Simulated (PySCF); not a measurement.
CH5BCl3PSi: excited-state calculation

The run: excited-state calculation of CH5BCl3PSi, SMILES BP[SiH2]C(Cl)(Cl)Cl. Method and program: TDA CAM-B3LYP/6-311+G(2d,p), vertical, gas phase, core orbitals frozen in the response (PySCF 2.14.0).

The geometry comes from this level: GFN2-xTB. It belongs to a series of runs on one base structure; here: CAM-B3LYP/6-311+G(2d,p); 12 states, TDA; damp 0.1.

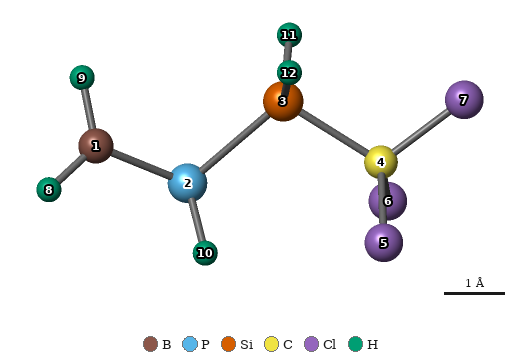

Fig. 1: The input geometry (ball-and-stick view, seen on its broad side; atoms are numbered from 1 in the order of the input). Bond lengths as drawn: B–H 1.17 Å, B–P 1.83 Å, C–Cl 1.77 to 1.78 Å, C–Si 1.94 Å, H–P 1.38 Å, H–Si 1.46 to 1.47 Å and P–Si 2.21 Å.

## Summary

```tsv
quantity	value
outcome	converged
total energy	−2077.463385 hartree
HOMO	−9.07 eV
LUMO	−0.99 eV
dipole moment	1.41 D
mean polarisability	118.72 a.u.
lowest singlet excitation	5.09 eV
hardware	1 CPU thread, shared host
wall time	2.6 min
peak memory	1.2 GiB
```

Settings chosen away from the usual ones: CAM-B3LYP/6-311+G(2d,p); 12 states, TDA; damp 0.1.

## Input file
```
{"job": {"kind": "uv", "xc": "CAM-B3LYP", "basis": "6-311+G(2d,p)", "nstates": 12, "ntriplets": 5, "tda": true, "scf": {"damp": 0.1}}, "charge": 0, "multiplicity": 1}
B     -2.685326    -0.098811    -0.148288
P     -0.972291    -0.290973    -0.761352
Si     0.315758     0.672744     0.751894
C      2.066927    -0.118661     0.477156
Cl     2.041576    -1.837191     0.922356
Cl     2.564081     0.024184    -1.214085
Cl     3.255006     0.707187     1.495777
H     -3.458856    -0.967500    -0.238822
H     -3.019524     0.961061     0.215944
H     -0.681634    -1.633749    -0.609525
H      0.475759     2.087404     0.420356
H      0.099723     0.493619     2.192001
```

The first line tells a small driver script what to run in PySCF; the rest is the geometry in Å.

Run as:
```bash
OMP_NUM_THREADS=1 python <driver script> task.json out
```

## The program's output
```
final grid: 108368 points
cycle   1  E = -2077.3460591339  dE =  7.208e-01  |g| = 6.700e-01  |ddm| = 3.469e+00
cycle   2  E = -2077.2097621592  dE =  1.363e-01  |g| = 1.070e+00  |ddm| = 1.629e+00
cycle   3  E = -2077.4625801604  dE = -2.528e-01  |g| = 4.667e-02  |ddm| = 9.407e-01
cycle   4  E = -2077.4631979968  dE = -6.178e-04  |g| = 2.653e-02  |ddm| = 1.346e-01
cycle   5  E = -2077.4633692267  dE = -1.712e-04  |g| = 5.477e-03  |ddm| = 5.121e-02
cycle   6  E = -2077.4633837707  dE = -1.454e-05  |g| = 1.875e-03  |ddm| = 2.046e-02
cycle   7  E = -2077.4633851565  dE = -1.386e-06  |g| = 4.249e-04  |ddm| = 8.704e-03
cycle   8  E = -2077.4633852989  dE = -1.424e-07  |g| = 1.483e-04  |ddm| = 2.550e-03
cycle   9  E = -2077.4633853093  dE = -1.042e-08  |g| = 5.431e-05  |ddm| = 6.975e-04
cycle  10  E = -2077.4633853106  dE = -1.289e-09  |g| = 1.445e-05  |ddm| = 2.702e-04
cycle  11  E = -2077.4633853107  dE = -1.041e-10  |g| = 4.307e-06  |ddm| = 5.567e-05
converged SCF energy = -2077.4633853107

Static polarisability (au): isotropic 118.723, principal 103.120 109.553 143.497

Singlet excitations
state   eV       nm        f      main configurations
  1   5.0896    243.6   0.09764   H->L 0.81
  2   5.8582    211.6   0.02237   H->L+1 0.39, H-1->L 0.19, H-5->L 0.12
  3   6.0590    204.6   0.15409   H->L+1 0.33, H-1->L 0.18, H-5->L 0.17
  4   6.2487    198.4   0.00196   H-1->L+1 0.71
  5   6.2785    197.5   0.06536   H-6->L 0.60, H-5->L 0.11
  6   6.4123    193.4   0.00090   H-2->L+1 0.68, H-2->L+2 0.10
  7   6.6946    185.2   0.00199   H-3->L+1 0.43, H-1->L+4 0.13
  8   6.7319    184.2   0.00207   H-4->L+1 0.45, H-1->L+5 0.15
  9   6.8274    181.6   0.06268   H->L+4 0.29, H->L+8 0.11, H->L+2 0.11
 10   6.9277    179.0   0.01834   H-1->L 0.39, H-3->L 0.32
 11   7.0269    176.4   0.03094   H->L+3 0.33, H->L+4 0.18, H->L+2 0.17
 12   7.1114    174.3   0.01745   H->L+3 0.33, H-2->L 0.18, H->L+2 0.14

Triplet excitations (Tamm-Dancoff, eV): 3.7131 5.2883 5.5432 5.6162 5.6408
```

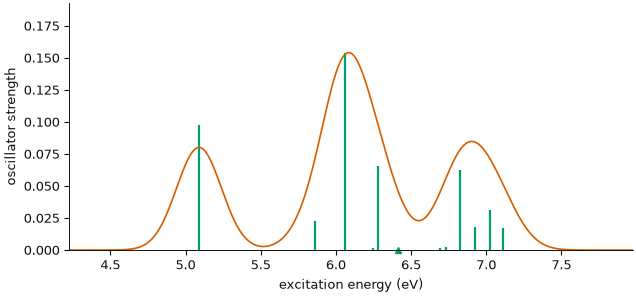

Fig. 2: Computed excitations as sticks (degenerate states added up, dark ones marked on the axis), with a Gaussian envelope of 0.35 eV full width at half maximum, scaled to the tallest. Of the 12 states the lowest lies at 5.09 eV (f = 0.098); the strongest line is at 6.06 eV, or 205 nm (f = 0.154).

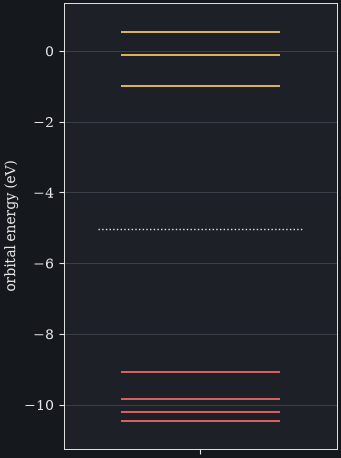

Fig. 3: Orbital energies near the frontier; the dotted line parts filled from empty levels, and levels within 0.02 eV of each other stand side by side. Highest filled −9.07 eV, lowest empty −0.99 eV, 8.08 eV apart.
